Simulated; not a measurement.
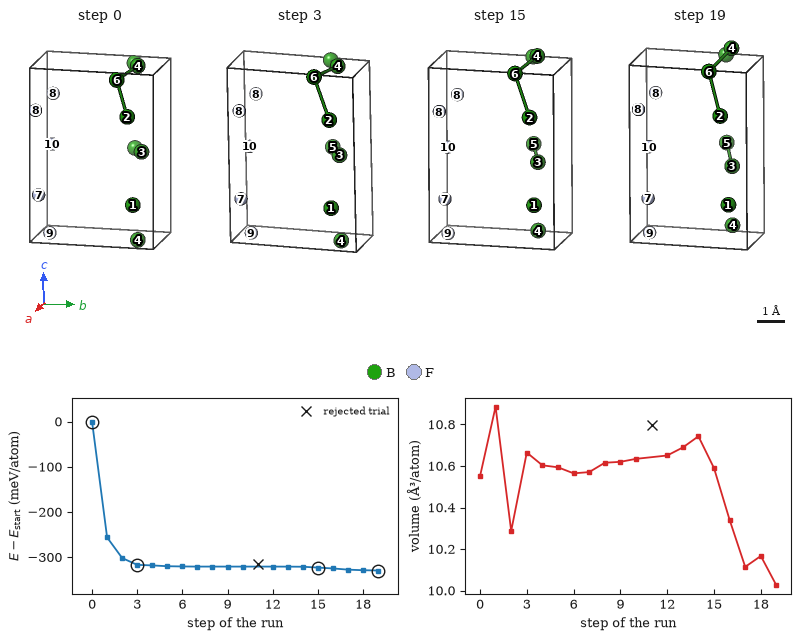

Frames of a relaxation of a crystal of B₃F₂ (a generated structure, set up in P1) (coarse preliminary run), marked on the history of the run. Style: ball-and-stick. Shown: the cell of the calculation, slightly off an axis.

Theory: DFT PBE, scalar-relativistic, plane waves, PAW.

Input
```yaml
crystal:
  lattice:
    - [0.0053645393, 3.3371615655, 0.059260124]
    - [-0.0242321354, 0.0834055971, 4.7528907511]
    - [6.6534910545, 0.0107290786, -0.0344341243]
  atoms:
    - { symbol: B, position: [-0.0363194359, 0.830616314, 0.2439539178] }
    - { symbol: B, position: [-0.013272736, 0.7888021686, 0.7509112683] }
    - { symbol: B, position: [0.5380524972, 0.8398299721, 0.5083662412] }
    - { symbol: B, position: [0.4987803526, 0.8043810141, 0.9974882068] }
    - { symbol: B, position: [0.0222706261, 0.7134786811, 0.4754137335] }
    - { symbol: B, position: [-0.0063248609, 0.7051935762, -0.0401152896] }
    - { symbol: F, position: [-0.0252682929, 0.0685845279, 0.2722253193] }
    - { symbol: F, position: [-0.0001818859, 0.0477148971, 0.7595697339] }
    - { symbol: F, position: [0.5059927582, 0.0929905703, 0.0099924779] }
    - { symbol: F, position: [0.5162709776, 0.1153943381, 0.522194391] }
basis:
  ecutwfc: 420
kpoints:
  mp_grid: { grid: [6, 6, 4] }
hamiltonian:
  xc: pbe
scf:
  occupations: { method: gaussian, width: 0.2 }
  lower_state_search: "off"
output:
  forces: true
  stress: true
  eigenvalues: true
relax:
  adjacent_minimum: "off"
  f_tol: 0.025
  max_steps: 60
  cell: { stress_tol: 0.25 }
```

Launched with:
```bash
dft run input.yaml --threads 1 --pin off --max-ram 2560MiB --backend cpu --events-out ev --progress --plain --runs-dir out
```

Question: What happens along the run?

Answer: The run was cut off at its time limit before the relaxation converged, so the last structure is only a point on the way. The atom that moves furthest relative to the cell is B3 (0.65 Å along [−1 −1 −2]). By element the largest moves are B 0.65 Å, F 0.41 Å. The volume changes by −5.0 %, with a 3.338 → 3.294 Å (−1.3 %), b 4.754 → 4.509 Å (−5.1 %), c 6.654 → 6.758 Å (+1.6 %), α 90.6° → 91.3°, β 89.8° → 90.0°, γ 88.0° → 87.5°. Among the contacts that change: B3–B4 3.405 → 2.254 Å, B1–B3 2.607 → 1.989 Å, B2–B3 2.214 → 2.799 Å, B2–B4 2.307 → 2.817 Å. Bond angles that change, for instance: B1–B5–B3 95.8° → 65.7°, B2–B5–B3 76.2° → 104.2°, B2–B5–B3 82.9° → 102.1°. The space group stays P1 (No. 1). The energy falls by 329 meV per atom in 18 accepted moves (19 points after the start). The largest force component goes from 14 to 0.2 eV/Å. Pressure: 21.02 GPa at the start and −0.03 GPa at the end. The line search rejected the trial step at point 11 of the run. From step 0 to 3: B6 moves most (0.21 Å), volume +1.1 %, energy −317 meV per atom. From step 3 to 15: B3 moves most (0.36 Å), volume −0.7 %, energy −6.0 meV per atom. From step 15 to 19: B4 moves most (0.20 Å), volume −5.3 %, energy −6.4 meV per atom.

```csv
step,"E − E(0), meV/atom","largest force component, eV/Å","pressure, GPa","volume, Å³/atom",note
0,0.00,14.1287,21.02,10.550,
1,-256.24,3.5971,5.78,10.885,
2,-301.78,1.9373,4.05,10.287,
3,-316.91,0.2654,0.56,10.665,
4,-318.10,0.3017,0.47,10.603,
5,-319.91,0.1764,0.06,10.594,
6,-320.41,0.1211,0.12,10.565,
7,-320.71,0.1222,0.03,10.571,
8,-320.69,0.0809,-0.08,10.616,
9,-320.72,0.0353,-0.04,10.620,
10,-320.72,0.0263,0.07,10.634,
11,-315.71,0.7513,0.45,10.796,rejected
12,-320.72,0.0640,0.12,10.650,
13,-320.82,0.1253,0.18,10.689,
14,-321.04,0.2522,0.28,10.743,
15,-322.93,0.1990,0.77,10.590,
16,-324.80,0.4621,0.24,10.340,
17,-327.48,0.4235,0.43,10.114,
18,-328.75,0.1861,-0.27,10.167,
19,-329.37,0.1990,-0.03,10.025,
```

Time and hardware: the PBE cell relaxation behind this (10 atoms in its input) was stopped at its time limit after 5.2 min of wall time on one thread of Intel Xeon Platinum 8488C (Sapphire Rapids), with a peak memory of 0.58 GiB. The host was shared with other jobs. The program was a development build.
